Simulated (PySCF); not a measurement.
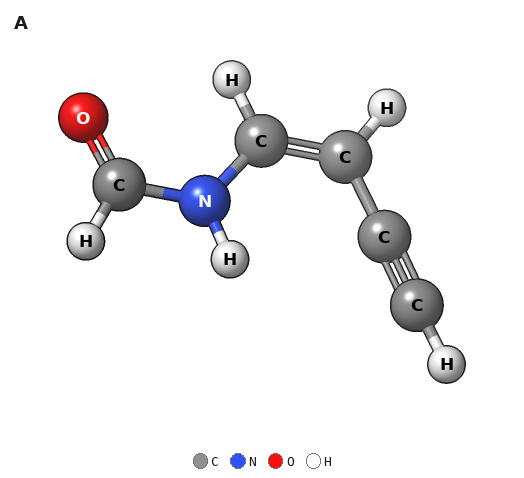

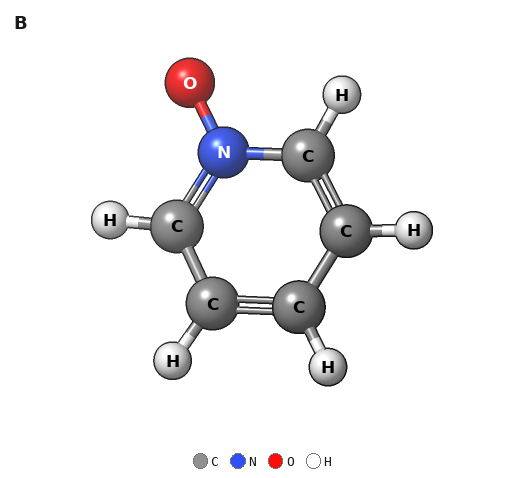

2 stationary structures of one formula. Geometries: GFN2-xTB. Electronic energies: PBE0/pcSseg-1 (PySCF 2.14.0), without zero-point energy. No frequency run is at hand to confirm each as a minimum. Each is one conformer, not always the lowest.

> Rank them by energy, lowest first.

B is lowest; A lies 0.276 eV above it. A is `C#C/C=C\NC=O`, B is `[O-][n+]1ccccc1`.

Time and hardware: of two timed runs behind this (PBE0/pcSseg-1 NMR shielding; inputs of 12 atoms), the shorter took 13 s of wall time and the longer 15 s, on one thread (processor not recorded).
